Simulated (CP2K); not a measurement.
# Inner-shell spectrum of acetylbenzene, part 2 of 2

Where do the core excitations of acetylbenzene lie (C K edge), and which settings decide that?

CP2K 2026.2; core excitations of acetylbenzene by linear-response TDDFT with core-valence separation.

So far. Step 2 (Geometry): The optimisation converged. Bond lengths (Å): C1–C2 1.517, C2–O3 1.232, C2–C4 1.500, C4–C5 1.406, C4–C9 1.406, C5–C6 1.397, C6–C7 1.398, C7–C8 1.401, C8–C9 1.392, C–H 1.090 to 1.100.

## (4) GW2X correction, C K edge

Level of this step: core excitations by linear-response TDDFT with core-valence separation, all-electron GAPW, PBEh(45%), GW2X correction of the core level (CP2K).

Changed: GW2X switched on. The orbitals of the earlier run with this functional and basis are copied in, so most of the SCF is skipped.

Input file run.inp:

```
&GLOBAL
  PROJECT mol
  RUN_TYPE ENERGY
  PRINT_LEVEL LOW
  PREFERRED_DIAG_LIBRARY SCALAPACK
&END GLOBAL
&FORCE_EVAL
  &DFT
    BASIS_SET_FILE_NAME EMSL_BASIS_SETS
    POTENTIAL_FILE_NAME POTENTIAL
    AUTO_BASIS RI_XAS MEDIUM
    CHARGE 0
    &MGRID
      CUTOFF 300
      REL_CUTOFF 50
      NGRIDS 5
    &END MGRID
    &QS
      METHOD GAPW
    &END QS
    &POISSON
      PERIODIC NONE
      PSOLVER WAVELET
    &END POISSON
    &SCF
      SCF_GUESS RESTART
      EPS_SCF 1.0E-07
      MAX_SCF 60
    &END SCF
    &XC
      &XC_FUNCTIONAL
        &HYB_GGA_XC_PBEH
          _BETA 0.45
        &END HYB_GGA_XC_PBEH
      &END XC_FUNCTIONAL
      &HF
        FRACTION 0.45
        &MEMORY
          MAX_MEMORY 4800
        &END MEMORY
      &END HF
    &END XC
    &XAS_TDP
      &DONOR_STATES
        DEFINE_EXCITED BY_INDEX
        ATOM_LIST 1 2 4 5 6 7
        STATE_TYPES 1s 1s 1s 1s 1s 1s
        N_SEARCH 9
        LOCALIZE
      &END DONOR_STATES
      TAMM_DANCOFF T
      N_EXCITED 30
      GRID C 150 200
      &KERNEL
        RI_REGION 3
        &XC_FUNCTIONAL
          &HYB_GGA_XC_PBEH
            _BETA 0.45
          &END HYB_GGA_XC_PBEH
        &END XC_FUNCTIONAL
        &EXACT_EXCHANGE
          FRACTION 0.45
        &END EXACT_EXCHANGE
      &END KERNEL
      &GW2X
      &END GW2X
    &END XAS_TDP
    &LOCALIZE
    &END LOCALIZE
  &END DFT
  &SUBSYS
    &CELL
      ABC 16 16 16
      PERIODIC NONE
    &END CELL
    &TOPOLOGY
      &CENTER_COORDINATES
      &END CENTER_COORDINATES
    &END TOPOLOGY
    &COORD
      C    -2.650934   -0.117321    0.663451
      C    -1.684358    0.588416   -0.268961
      O    -2.096250    1.437313   -1.061896
      C    -0.226669    0.241529   -0.211026
      C     0.290613   -0.701898    0.693428
      C     1.658199   -0.985790    0.715630
      C     2.523640   -0.330184   -0.164487
      C     2.016560    0.608941   -1.071480
      C     0.653344    0.891814   -1.094273
      H    -2.624102   -1.205810    0.511133
      H    -2.392161    0.071024    1.715535
      H    -3.660387    0.255363    0.465274
      H    -0.372464   -1.219552    1.385862
      H     2.049174   -1.720143    1.419801
      H     3.590961   -0.551432   -0.147020
      H     2.689403    1.118756   -1.761087
      H     0.235432    1.618975   -1.789882
    &END COORD
    &KIND C
      BASIS_SET aug-cc-pVDZ
      POTENTIAL ALL
    &END KIND
    &KIND O
      BASIS_SET aug-cc-pVDZ
      POTENTIAL ALL
    &END KIND
    &KIND H
      BASIS_SET aug-cc-pVDZ
      POTENTIAL ALL
    &END KIND
  &END SUBSYS
&END FORCE_EVAL
```

Started as:

```
> OMP_NUM_THREADS=2 cp2k.psmp -i run.inp -o run.out
```

Numbers of over 12 decimals in the logs are rounded to 6 here.

The program printed:

```text
 [... SCF ...]
 Total energy:                                              -384.522216
 [...]
  # Start of calculations for donor state of type 1s for atom   5 of kind C
    The following localized MO(s) have been associated with the donor state(s)
    based on the overlap with the components of a minimal STO basis:
                                             Spin   MO index     overlap(sum)
                                                1          3          0.97230
    The next best overlap for spin 1 is 0.00000 for MO with index    1
    Mulliken population analysis retricted to the associated MO(s) yields:
                                                  Spin  MO index     charge
                                                     1         3      0.970
    - GW2X correction for donor MO with spin  1 and MO index    3:
                             iteration                convergence (eV)
                                     1                       11.088272
                                     2                        2.271336
                                     3                        0.035472
                                     4                        0.000008
      Final GW2X shift for this donor MO (eV):   5.709926
    Calculations done:
    First singlet XAS excitation energy (eV):                286.776334
    Ionization potentials for XPS (GW2X):                    292.299788
  # Start of calculations for donor state of type 1s for atom   7 of kind C
    The following localized MO(s) have been associated with the donor state(s)
    based on the overlap with the components of a minimal STO basis:
                                             Spin   MO index     overlap(sum)
                                                1          4          0.97619
    The next best overlap for spin 1 is 0.00000 for MO with index    1
    Mulliken population analysis retricted to the associated MO(s) yields:
                                                  Spin  MO index     charge
                                                     1         4      0.974
    - GW2X correction for donor MO with spin  1 and MO index    4:
                             iteration                convergence (eV)
[...]
Final GW2X shift for this donor MO (eV):   5.752207
    Calculations done:
    First singlet XAS excitation energy (eV):                286.798017
    Ionization potentials for XPS (GW2X):                    292.293808
  # Computing the RI 3-center Exchange integrals for batch    2(/   3) of 2 atoms of kind: C
  # Start of calculations for donor state of type 1s for atom   4 of kind C
    The following localized MO(s) have been associated with the donor state(s)
    based on the overlap with the components of a minimal STO basis:
                                             Spin   MO index     overlap(sum)
[...]
The following localized MO(s) have been associated with the donor state(s)
    based on the overlap with the components of a minimal STO basis:
                                             Spin   MO index     overlap(sum)
[...]
The next best overlap for spin 1 is 0.00000 for MO with index    1
    Mulliken population analysis retricted to the associated MO(s) yields:
                                                  Spin  MO index     charge
[...]
- GW2X correction for donor MO with spin  1 and MO index    6:
                             iteration                convergence (eV)
[...]
Final GW2X shift for this donor MO (eV):   5.838940
    Calculations done:
    First singlet XAS excitation energy (eV):                287.271050
    Ionization potentials for XPS (GW2X):                    292.277167
  # Computing the RI 3-center Exchange integrals for batch    3(/   3) of 2 atoms of kind: C
  # Start of calculations for donor state of type 1s for atom   1 of kind C
    The following localized MO(s) have been associated with the donor state(s)
    based on the overlap with the components of a minimal STO basis:
                                             Spin   MO index     overlap(sum)
[...]
The next best overlap for spin 1 is 0.00000 for MO with index    1
    Mulliken population analysis retricted to the associated MO(s) yields:
                                                  Spin  MO index     charge
[...]
- GW2X correction for donor MO with spin  1 and MO index    9:
                             iteration                convergence (eV)
[...]
Final GW2X shift for this donor MO (eV):   6.379173
    Calculations done:
    First singlet XAS excitation energy (eV):                288.657371
    Ionization potentials for XPS (GW2X):                    292.455475
  # Start of calculations for donor state of type 1s for atom   2 of kind C
    The following localized MO(s) have been associated with the donor state(s)
    based on the overlap with the components of a minimal STO basis:
                                             Spin   MO index     overlap(sum)
                                                1          2          0.99041
    The next best overlap for spin 1 is 0.00000 for MO with index    1
    Mulliken population analysis retricted to the associated MO(s) yields:
                                                  Spin  MO index     charge
                                                     1         2      0.990
    - GW2X correction for donor MO with spin  1 and MO index    2:
                             iteration                convergence (eV)
[...]
3                        0.013286
                                     4                        0.000001
      Final GW2X shift for this donor MO (eV):   6.298808
    Calculations done:
    First singlet XAS excitation energy (eV):                288.079647
    Ionization potentials for XPS (GW2X):                    294.928657
  !===========================================================================!
  !     End of TDDFPT driven X-rays absorption spectroscopy calculations      !
  !===========================================================================!
 ENERGY| Total FORCE_EVAL ( QS ) energy [hartree]           -382.496790
```

The job ended after 1.7 min (2 threads of Arm Neoverse V1, shared host; peak memory 5.3 GiB).

The closing ENERGY line (-382.497 Ha) differs from the SCF total energy (-384.522 Ha); it is printed after the GW2X step and isn't used here.

Against PBEh(45%) in aug-cc-pVDZ, the leading lines move by +6.38 eV (C1, to 290.74), +6.30 eV (C2, to 288.08), +5.51 eV (C4, to 286.66), +5.71 eV (C5, to 286.78), +5.84 eV (C6, to 287.27) and +5.75 eV (C7, to 286.80).

| atom | GW2X shift (eV) | core ionisation energy (eV) | leading line (eV) | term value (eV) |
| --- | --- | --- | --- | --- |
| C1 | 6.38 | 292.46 | 290.74 | 1.72 |
| C2 | 6.30 | 294.93 | 288.08 | 6.85 |
| C4 | 5.51 | 292.04 | 286.66 | 5.38 |
| C5 | 5.71 | 292.30 | 286.78 | 5.52 |
| C6 | 5.84 | 292.28 | 287.27 | 5.01 |
| C7 | 5.75 | 292.29 | 286.80 | 5.49 |

## (5) Another functional, C K edge

Changed: functional from PBEh(45%) to PBEh(60%).

Input file run.inp:

```
&GLOBAL
  PROJECT mol
  RUN_TYPE ENERGY
  PRINT_LEVEL LOW
  PREFERRED_DIAG_LIBRARY SCALAPACK
&END GLOBAL
&FORCE_EVAL
  &DFT
    BASIS_SET_FILE_NAME EMSL_BASIS_SETS
    POTENTIAL_FILE_NAME POTENTIAL
    AUTO_BASIS RI_XAS MEDIUM
    CHARGE 0
    &MGRID
      CUTOFF 300
      REL_CUTOFF 50
      NGRIDS 5
    &END MGRID
    &QS
      METHOD GAPW
    &END QS
    &POISSON
      PERIODIC NONE
      PSOLVER WAVELET
    &END POISSON
    &SCF
      SCF_GUESS ATOMIC
      EPS_SCF 1.0E-07
      MAX_SCF 60
    &END SCF
    &XC
      &XC_FUNCTIONAL
        &HYB_GGA_XC_PBEH
          _BETA 0.60
        &END HYB_GGA_XC_PBEH
      &END XC_FUNCTIONAL
      &HF
        FRACTION 0.6
        &MEMORY
          MAX_MEMORY 4800
        &END MEMORY
      &END HF
    &END XC
    &XAS_TDP
      &DONOR_STATES
        DEFINE_EXCITED BY_INDEX
        ATOM_LIST 1 2 4 5 6 7
        STATE_TYPES 1s 1s 1s 1s 1s 1s
        N_SEARCH 9
        LOCALIZE
      &END DONOR_STATES
      TAMM_DANCOFF T
      N_EXCITED 30
      GRID C 150 200
      &KERNEL
        RI_REGION 3
        &XC_FUNCTIONAL
          &HYB_GGA_XC_PBEH
            _BETA 0.60
          &END HYB_GGA_XC_PBEH
        &END XC_FUNCTIONAL
        &EXACT_EXCHANGE
          FRACTION 0.6
        &END EXACT_EXCHANGE
      &END KERNEL
    &END XAS_TDP
    &LOCALIZE
    &END LOCALIZE
  &END DFT
  &SUBSYS
    &CELL
      ABC 16 16 16
      PERIODIC NONE
    &END CELL
    &TOPOLOGY
      &CENTER_COORDINATES
      &END CENTER_COORDINATES
    &END TOPOLOGY
    &COORD
      C    -2.650934   -0.117321    0.663451
      C    -1.684358    0.588416   -0.268961
      O    -2.096250    1.437313   -1.061896
      C    -0.226669    0.241529   -0.211026
      C     0.290613   -0.701898    0.693428
      C     1.658199   -0.985790    0.715630
      C     2.523640   -0.330184   -0.164487
      C     2.016560    0.608941   -1.071480
      C     0.653344    0.891814   -1.094273
      H    -2.624102   -1.205810    0.511133
      H    -2.392161    0.071024    1.715535
      H    -3.660387    0.255363    0.465274
      H    -0.372464   -1.219552    1.385862
      H     2.049174   -1.720143    1.419801
      H     3.590961   -0.551432   -0.147020
      H     2.689403    1.118756   -1.761087
      H     0.235432    1.618975   -1.789882
    &END COORD
    &KIND C
      BASIS_SET aug-cc-pVDZ
      POTENTIAL ALL
    &END KIND
    &KIND O
      BASIS_SET aug-cc-pVDZ
      POTENTIAL ALL
    &END KIND
    &KIND H
      BASIS_SET aug-cc-pVDZ
      POTENTIAL ALL
    &END KIND
  &END SUBSYS
&END FORCE_EVAL
```

The program printed:

```text
 [... SCF ...]
 Total energy:                                              -384.550605
 [...]
  # Start of calculations for donor state of type 1s for atom   5 of kind C
    The following localized MO(s) have been associated with the donor state(s)
    based on the overlap with the components of a minimal STO basis:
                                             Spin   MO index     overlap(sum)
                                                1          3          0.97675
[...]
Mulliken population analysis retricted to the associated MO(s) yields:
                                                  Spin  MO index     charge
                                                     1         2      0.992
    Calculations done:
    First singlet XAS excitation energy (eV):                285.496720
  !===========================================================================!
  !     End of TDDFPT driven X-rays absorption spectroscopy calculations      !
  !===========================================================================!
 ENERGY| Total FORCE_EVAL ( QS ) energy [hartree]           -384.550605
```

The job ended after 4.8 min (2 threads; peak memory 4.9 GiB).

Against PBEh(45%) in aug-cc-pVDZ, the leading lines move by +4.80 eV (C1, to 289.16), +3.72 eV (C2, to 285.50), +4.29 eV (C4, to 285.44), +4.08 eV (C5, to 285.15), +4.07 eV (C6, to 285.50) and +4.07 eV (C7, to 285.12); the strength of C1's goes from 0.0117 to 0.0352, so the two may not be the same state. The next line of C1 over the strength cut lies 0.30 eV higher, against 0.46.

## (6) Another basis, C K edge

Changed: basis from aug-cc-pVDZ to pc-2.

Input file run.inp:

```
&GLOBAL
  PROJECT mol
  RUN_TYPE ENERGY
  PRINT_LEVEL LOW
  PREFERRED_DIAG_LIBRARY SCALAPACK
&END GLOBAL
&FORCE_EVAL
  &DFT
    BASIS_SET_FILE_NAME EMSL_BASIS_SETS
    POTENTIAL_FILE_NAME POTENTIAL
    AUTO_BASIS RI_XAS MEDIUM
    CHARGE 0
    &MGRID
      CUTOFF 300
      REL_CUTOFF 50
      NGRIDS 5
    &END MGRID
    &QS
      METHOD GAPW
    &END QS
    &POISSON
      PERIODIC NONE
      PSOLVER WAVELET
    &END POISSON
    &SCF
      SCF_GUESS ATOMIC
      EPS_SCF 1.0E-07
      MAX_SCF 60
    &END SCF
    &XC
      &XC_FUNCTIONAL
        &HYB_GGA_XC_PBEH
          _BETA 0.45
        &END HYB_GGA_XC_PBEH
      &END XC_FUNCTIONAL
      &HF
        FRACTION 0.45
        &MEMORY
          MAX_MEMORY 4800
        &END MEMORY
      &END HF
    &END XC
    &XAS_TDP
      &DONOR_STATES
        DEFINE_EXCITED BY_INDEX
        ATOM_LIST 1 2 4 5 6 7
        STATE_TYPES 1s 1s 1s 1s 1s 1s
        N_SEARCH 9
        LOCALIZE
      &END DONOR_STATES
      TAMM_DANCOFF T
      N_EXCITED 30
      GRID C 150 200
      &KERNEL
        RI_REGION 3
        &XC_FUNCTIONAL
          &HYB_GGA_XC_PBEH
            _BETA 0.45
          &END HYB_GGA_XC_PBEH
        &END XC_FUNCTIONAL
        &EXACT_EXCHANGE
          FRACTION 0.45
        &END EXACT_EXCHANGE
      &END KERNEL
    &END XAS_TDP
    &LOCALIZE
    &END LOCALIZE
  &END DFT
  &SUBSYS
    &CELL
      ABC 16 16 16
      PERIODIC NONE
    &END CELL
    &TOPOLOGY
      &CENTER_COORDINATES
      &END CENTER_COORDINATES
    &END TOPOLOGY
    &COORD
      C    -2.650934   -0.117321    0.663451
      C    -1.684358    0.588416   -0.268961
      O    -2.096250    1.437313   -1.061896
      C    -0.226669    0.241529   -0.211026
      C     0.290613   -0.701898    0.693428
      C     1.658199   -0.985790    0.715630
      C     2.523640   -0.330184   -0.164487
      C     2.016560    0.608941   -1.071480
      C     0.653344    0.891814   -1.094273
      H    -2.624102   -1.205810    0.511133
      H    -2.392161    0.071024    1.715535
      H    -3.660387    0.255363    0.465274
      H    -0.372464   -1.219552    1.385862
      H     2.049174   -1.720143    1.419801
      H     3.590961   -0.551432   -0.147020
      H     2.689403    1.118756   -1.761087
      H     0.235432    1.618975   -1.789882
    &END COORD
    &KIND C
      BASIS_SET pc-2
      POTENTIAL ALL
    &END KIND
    &KIND O
      BASIS_SET pc-2
      POTENTIAL ALL
    &END KIND
    &KIND H
      BASIS_SET pc-2
      POTENTIAL ALL
    &END KIND
  &END SUBSYS
&END FORCE_EVAL
```

The program printed:

```text
 [... SCF ...]
 Total energy:                                              -384.610865
 [...]
  # Start of calculations for donor state of type 1s for atom   5 of kind C
    The following localized MO(s) have been associated with the donor state(s)
    based on the overlap with the components of a minimal STO basis:
                                             Spin   MO index     overlap(sum)
                                                1          3          0.99873
[...]
Mulliken population analysis retricted to the associated MO(s) yields:
                                                  Spin  MO index     charge
                                                     1         2      0.999
    Calculations done:
    First singlet XAS excitation energy (eV):                281.491187
  !===========================================================================!
  !     End of TDDFPT driven X-rays absorption spectroscopy calculations      !
  !===========================================================================!
 ENERGY| Total FORCE_EVAL ( QS ) energy [hartree]           -384.610865
```

Run time: 10 min. Hardware: 2 threads; peak memory 7.7 GiB.

Against PBEh(45%) in aug-cc-pVDZ, the leading lines move by -0.29 eV (C2, to 281.49), -0.27 eV (C4, to 280.88), -0.24 eV (C5, to 280.83), -0.26 eV (C6, to 281.17) and -0.29 eV (C7, to 280.76); the strength of C2's goes from 0.0639 to 0.0670. For C1 the rule picks another line of the list in the two runs, so no shift is given.

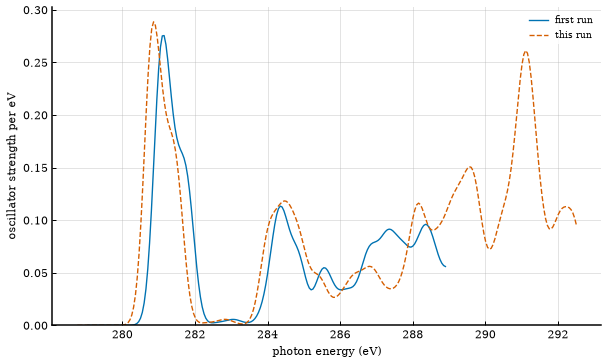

This run beside the first.

## (7) The C K edge level by level

| level | exact exchange (%) | C1 (eV) | C2 (eV) | C4 (eV) | C5 (eV) | C6 (eV) | C7 (eV) |
| --- | --- | --- | --- | --- | --- | --- | --- |
| PBEh(45%) | 45 | 284.36* | 281.78 | 281.15 | 281.07 | 281.43 | 281.05 |
| PBEh(60%) | 60 | 289.16* | 285.50 | 285.44 | 285.15 | 285.50 | 285.12 |
| PBEh(45%) + GW2X | 45 | 290.74* | 288.08 | 286.66 | 286.78 | 287.27 | 286.80 |

Leading lines; a star marks one with a weaker line over the strength cut below it.

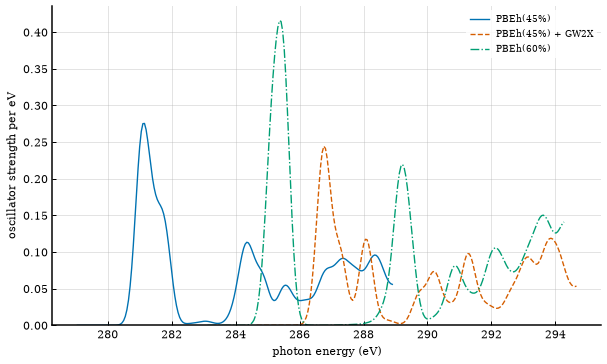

The spectrum at each level.

## (8) Summary of results

* C 1s ionisation energy, PBEh(45%) + GW2X: C1 292.46, C2 294.93, C4 292.04, C5 292.30, C6 292.28 and C7 292.29 eV
* C K edge, leading lines, PBEh(45%) + GW2X: C1 290.74 eV, C2 288.08 eV, C4 286.66 eV, C5 286.78 eV, C6 287.27 eV and C7 286.80 eV

**Reading.** At PBEh(45%) + GW2X the leading lines run from C4 (bonded to 3 C) to C1 (bonded to C and 3 H) over 4.08 eV. Lines are vertical, at one geometry, with no vibrational structure. GW2X ionisation energies and lines can be off by 1 to 2 eV either way, and a good line position may hide errors that cancel. Atoms with the same bonds but other surroundings in this conformer are left out. These values hold no scalar relativity, about 0.1 eV for C 1s. Rydberg lines, and the discretised continuum above threshold, depend on the basis and the box.

[Banner, clock and machine lines of the logs are left out without a mark of their own.]

[Logs are printed without paths, hosts, clocks, repeated set-up lines and the standing remarks that a program may print on its own settings, such as how far it seeks lower states.]

[Hosts, paths, dates, database ids (printed as entryN), source tags and the programs' standing remarks are cut or masked in the printed files.]
